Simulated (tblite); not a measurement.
## Run report: C4H11N2PSi, geometry relaxation (part 1 of 2)

System: C4H11N2PSi, SMILES CN(C)P1(=N[SiH3])C=C1.
Method: GFN2-xTB geometry optimisation, gas phase (tblite 0.8.0).

It belongs to a series of runs on one base structure; here: phosphine turned into its imine (P=NSiH3).

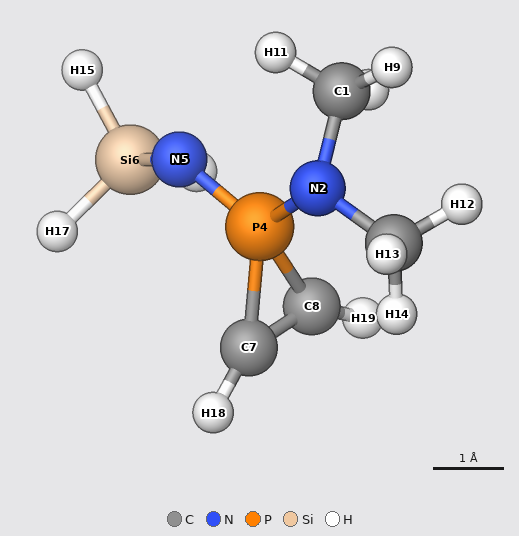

*The structure as given in the input (ball-and-stick view, seen at a tilt; atoms are numbered from 1 in the order of the input).*

Bond lengths as drawn: C–C 1.33 Å, C–H 1.09 to 1.14 Å, C–N 1.41 to 1.46 Å, C–P 1.77 to 1.78 Å, H–Si 1.44 to 1.47 Å, N–P 1.57 to 1.74 Å and N–Si 1.77 Å.

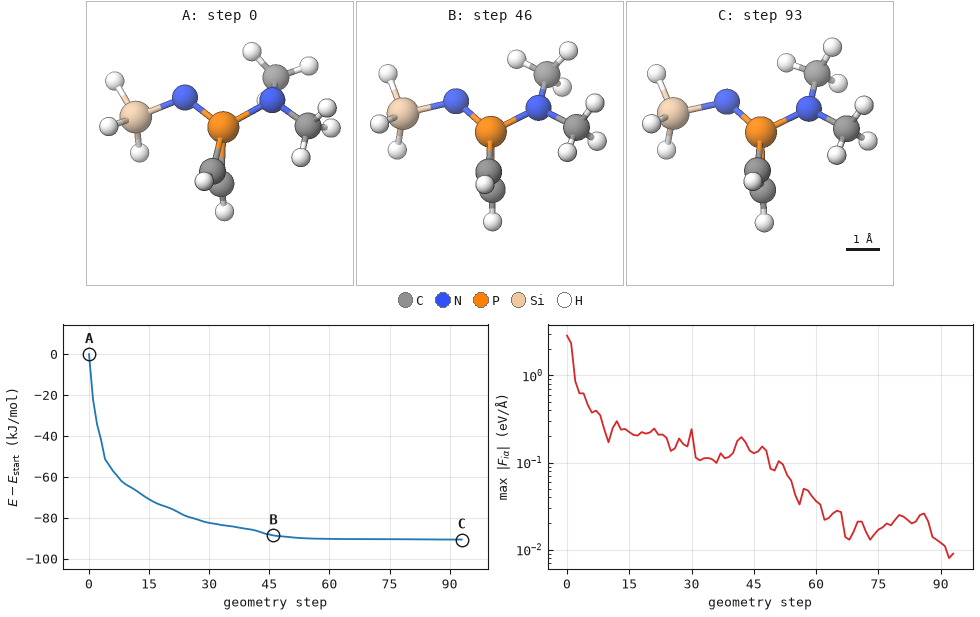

*Frames of the relaxation (ball-and-stick view, seen at a tilt) above the curves, on which the letters mark them (steps are counted from 0).*

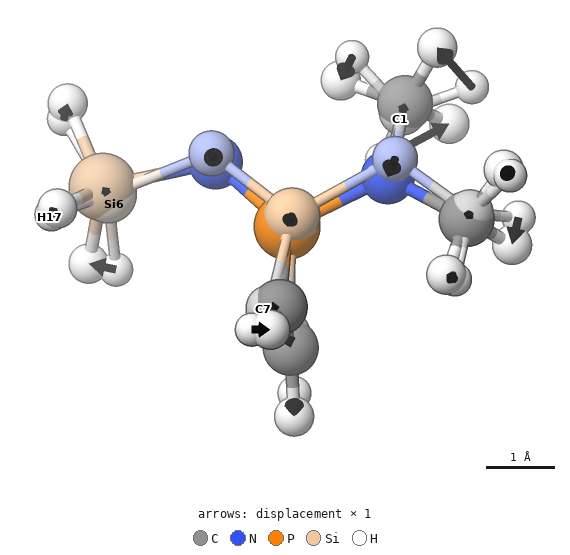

*Start (faint) and end (solid) with the displacements as black arrows, at true length (ball-and-stick view, seen at a tilt). The two geometries are laid on each other by the best rigid fit.*

Over 93 geometry steps the energy falls by 90.6 kJ/mol. Largest force component: 2.9 eV/Å at the start, 0.009 eV/Å at the end. H10 moves most after the best rigid fit: 1.13 Å. Largest moves by element: H 1.13 Å, N 0.44 Å, P 0.28 Å, C 0.22 Å, Si 0.14 Å. Among the contacts that change: N2–P4 1.745 → 1.662 Å, C3–H13 1.145 → 1.094 Å, N5–Si6 1.767 → 1.726 Å, P4–C8 1.767 → 1.804 Å. Among the angles that change: C1–N2–P4 104.8° → 120.0°, N5–P4–C7 118.6° → 132.0°, C8–C7–H18 146.6° → 135.3°. (Atoms are counted from 1 in the order of the input.)

The input that produced these results follows, with the program's output.

## Input file
```
{"job": {"kind": "relax", "xc": "GFN2-xTB", "basis": "xTB"}, "charge": 0, "multiplicity": 1}
C     -1.383100    -1.662800    -0.037100
N     -1.418500    -0.237200     0.293700
C     -2.420700     0.479400    -0.381800
P      0.210300     0.325500     0.020600
N      1.298300    -0.566200     0.723300
Si     3.007400    -0.565500     0.276100
C      0.546300     2.056100    -0.211300
C      0.606100     1.373300    -1.346500
H     -2.415400    -2.032200    -0.109400
H     -0.817100    -1.749300    -0.967200
H     -0.803400    -2.145900     0.764700
H     -2.929600    -0.154700    -1.166600
H     -3.249500     0.684100     0.381100
H     -2.134400     1.479200    -0.753200
H      3.591000    -1.804100     0.818400
H      3.256600    -0.505600    -1.140300
H      3.627100     0.542000     1.022700
H      0.641800     3.036000     0.276400
H      0.776900     1.457300    -2.425700
```

The first line tells a small driver script what to run in tblite; the rest is the geometry in Å.

Run as:
```bash
OMP_NUM_THREADS=1 python <driver script> task.json out
```

## Output
```
step      E/eV     max force
  0    -657.40698    2.937
  1    -657.63604    2.549
  2    -657.76137    0.888
  3    -657.84007    0.748
  4    -657.93867    0.681
  5    -657.96868    0.474
  6    -657.99872    0.387
  7    -658.02242    0.409
  8    -658.04772    0.378
  9    -658.06438    0.345
 10    -658.07637    0.271
 11    -658.08788    0.294
 12    -658.10100    0.303
 13    -658.11547    0.267
 14    -658.12950    0.282
 15    -658.14191    0.242
 16    -658.15352    0.248
 17    -658.16356    0.217
 18    -658.17114    0.237
 19    -658.17795    0.226
 20    -658.18537    0.238
 21    -658.19408    0.262
 22    -658.20435    0.242
 23    -658.21555    0.222
 24    -658.22531    0.194
 25    -658.23229    0.206
 26    -658.23786    0.209
 27    -658.24391    0.194
 28    -658.25085    0.181
 29    -658.25728    0.207
 30    -658.26145    0.245
 31    -658.26495    0.144
 32    -658.26780    0.122
 33    -658.27260    0.144
 34    -658.27459    0.156
 35    -658.27755    0.156
 36    -658.28006    0.132
 37    -658.28385    0.143
 38    -658.28754    0.137
 39    -658.29077    0.129
 40    -658.29373    0.130
 41    -658.29734    0.196
 42    -658.30257    0.223
 43    -658.30936    0.202
 44    -658.31646    0.168
 45    -658.32026    0.162
 46    -658.32522    0.153
 47    -658.32788    0.177
 48    -658.32950    0.139
 49    -658.33140    0.105
 50    -658.33340    0.092
 51    -658.33552    0.110
 52    -658.33736    0.099
 53    -658.33868    0.082
 54    -658.33962    0.070
 55    -658.34046    0.057
 56    -658.34114    0.043
 57    -658.34158    0.050
 58    -658.34190    0.049
 59    -658.34220    0.044
 60    -658.34253    0.037
 61    -658.34286    0.033
 62    -658.34303    0.030
 63    -658.34321    0.032
 64    -658.34338    0.031
 65    -658.34352    0.028
 66    -658.34363    0.027
 67    -658.34371    0.017
 68    -658.34377    0.016
 69    -658.34381    0.017
 70    -658.34385    0.021
 71    -658.34391    0.021
 72    -658.34397    0.017
 73    -658.34402    0.018
 74    -658.34407    0.021
 75    -658.34413    0.025
 76    -658.34421    0.024
 77    -658.34431    0.022
 78    -658.34440    0.019
 79    -658.34447    0.022
 80    -658.34457    0.025
 81    -658.34471    0.025
 82    -658.34488    0.028
 83    -658.34504    0.027
 84    -658.34517    0.025
 85    -658.34531    0.029
 86    -658.34548    0.028
 87    -658.34566    0.027
 88    -658.34579    0.021
 89    -658.34585    0.015
 90    -658.34589    0.014
 91    -658.34592    0.014
 92    -658.34595    0.011
 93    -658.34598    0.010
```

## Trajectory as extended XYZ (Å, eV, eV/Å), 12 of the 94 frames kept, from step=0 to step=93
```
19
Properties=species:S:1:pos:R:3:forces:R:3 step=0 energy=-657.40698
C    -1.3831   -1.6628   -0.0371    0.2880   0.0670   0.3360
N    -1.4185   -0.2372    0.2937    2.2910   0.3230   0.1440
C    -2.4207    0.4794   -0.3818   -2.8680   0.6220   0.1280
P     0.2103    0.3255    0.0206    0.4910  -1.3290   1.3310
N     1.2983   -0.5662    0.7233    0.4080  -0.4970  -0.3850
Si    3.0074   -0.5655    0.2761   -1.0270  -0.0870   1.3120
C     0.5463    2.0561   -0.2113   -0.7930   1.6650   1.6050
C     0.6061    1.3733   -1.3465   -0.2340  -0.2280  -2.4760
H    -2.4154   -2.0322   -0.1094    0.5050  -0.0980   0.0720
H    -0.8171   -1.7493   -0.9672   -0.3420  -0.7110  -0.1880
H    -0.8034   -2.1459    0.7647   -0.3730  -0.0810  -0.3260
H    -2.9296   -0.1547   -1.1666    0.6670   0.8910   0.3010
H    -3.2495    0.6841    0.3811    0.6490  -0.1010  -0.7360
H    -2.1344    1.4792   -0.7532    0.1130  -0.5950  -0.0900
H     3.5910   -1.8041    0.8184   -0.2550   0.0830  -0.1120
H     3.2566   -0.5056   -1.1403    0.0810   0.1330  -0.5160
H     3.6271    0.5420    1.0227    0.0600   0.0430  -0.2550
H     0.6418    3.0360    0.2764    0.1790  -0.4750  -0.8060
H     0.7769    1.4573   -2.4257    0.1600   0.3760   0.6630
19
Properties=species:S:1:pos:R:3:forces:R:3 step=8 energy=-658.04772
C    -1.3372   -1.6685   -0.0365   -0.1440  -0.0550   0.0330
N    -1.3110   -0.2321    0.2363   -0.1080   0.2050  -0.1060
C    -2.4286    0.5088   -0.3468    0.0280  -0.0170  -0.0750
P     0.2671    0.3062    0.0721    0.0420   0.1920  -0.1470
N     1.2747   -0.7137    0.7032    0.1060   0.1790  -0.1420
Si    2.9690   -0.5779    0.3409   -0.0810  -0.0690   0.2850
C     0.4263    2.0771   -0.2091    0.1090  -0.3500  -0.0910
C     0.5269    1.3732   -1.3653    0.0790   0.1590   0.3130
H    -2.3672   -2.0043   -0.0543   -0.1930  -0.1160   0.0940
H    -0.8735   -1.9078   -0.9980   -0.0110  -0.1030   0.0120
H    -0.8067   -2.1825    0.7598    0.0980  -0.0420  -0.0230
H    -2.8656   -0.0626   -1.1706    0.0130   0.0320  -0.0210
H    -3.2223    0.6752    0.3974    0.3080  -0.0500  -0.0470
H    -2.1260    1.4769   -0.7633    0.1060  -0.1470   0.2790
H     3.5308   -1.8335    0.8283   -0.0740   0.0090   0.0520
H     3.2348   -0.4687   -1.0922    0.0000   0.0440  -0.1720
H     3.6324    0.5755    0.9750   -0.1180  -0.0630  -0.0220
H     0.6509    3.0701    0.1334   -0.1630   0.0810  -0.0660
H     0.8154    1.5977   -2.3724    0.0010   0.1110  -0.1540
19
Properties=species:S:1:pos:R:3:forces:R:3 step=17 energy=-658.16356
C    -1.3671   -1.7253   -0.0174    0.0130   0.0190  -0.0040
N    -1.2513   -0.2778    0.1281   -0.0320   0.1250  -0.0260
C    -2.3713    0.5028   -0.3544    0.0820   0.0330  -0.0170
P     0.3095    0.2977   -0.0271   -0.0860   0.1560   0.0110
N     1.2705   -0.7213    0.6614    0.0280   0.0950  -0.1170
Si    2.9666   -0.6042    0.3570    0.0040   0.0350   0.1440
C     0.4247    2.0994   -0.2253   -0.0740  -0.2040  -0.0020
C     0.5996    1.4446   -1.3967   -0.0460   0.0210   0.0770
H    -2.4050   -2.0333    0.0822   -0.0830   0.1060   0.1100
H    -1.0004   -2.0594   -0.9881   -0.0080  -0.1010  -0.1100
H    -0.7778   -2.2046    0.7575    0.0880  -0.0170   0.0510
H    -2.8389    0.0319   -1.2272    0.0070   0.0860   0.0830
H    -3.1182    0.6205    0.4413    0.0610  -0.0610  -0.1420
H    -2.0058    1.4902   -0.6441   -0.1330   0.0090   0.0420
H     3.4504   -1.8681    0.9014    0.0670   0.0490  -0.0330
H     3.2251   -0.4483   -1.0774    0.1130  -0.0790  -0.0830
H     3.5672    0.5774    0.9946    0.0200  -0.0760   0.0340
H     0.4949    3.1354    0.0755   -0.0870  -0.1700   0.0600
H     0.8175    1.7518   -2.4033    0.0640  -0.0250  -0.0790
19
Properties=species:S:1:pos:R:3:forces:R:3 step=25 energy=-658.23229
C    -1.3897   -1.7407   -0.0019   -0.0340  -0.0230   0.0540
N    -1.2060   -0.2994    0.0005   -0.0860   0.0620  -0.0730
C    -2.3341    0.5190   -0.3734   -0.0540   0.0100   0.0030
P     0.3335    0.2960   -0.1193   -0.0210  -0.0160  -0.0440
N     1.2984   -0.7059    0.5790    0.0340  -0.0630  -0.0150
Si    3.0040   -0.6051    0.3634    0.0570  -0.0250   0.1360
C     0.3357    2.0823   -0.2656    0.0180  -0.0690   0.0450
C     0.6133    1.4921   -1.4540    0.0170   0.0060   0.1050
H    -2.4162   -1.9572    0.2831   -0.0900  -0.0350   0.0450
H    -1.1800   -2.2121   -0.9651   -0.0970   0.1280  -0.1290
H    -0.7203   -2.1900    0.7257    0.1060   0.0690   0.0920
H    -2.8133    0.1609   -1.2903   -0.0220   0.0150   0.0280
H    -3.0678    0.5321    0.4385   -0.0600  -0.0750  -0.0610
H    -1.9953    1.5457   -0.5307   -0.0230  -0.0910  -0.0140
H     3.4586   -1.8617    0.9405    0.0660  -0.0560   0.0270
H     3.3384   -0.5182   -1.0585    0.1350   0.0440  -0.0670
H     3.5684    0.5490    1.0734    0.0520   0.0010  -0.0610
H     0.2891    3.0796    0.1311    0.0180   0.1080  -0.0800
H     0.8736    1.8429   -2.4383   -0.0160   0.0110   0.0090
```

The GFN2-xTB geometry optimisation behind this (19 atoms in its input) needed 0.85 s (wall time) on one thread of AMD EPYC 7R13, with a peak memory of 0.18 GiB. The host was shared, so the time is rough.
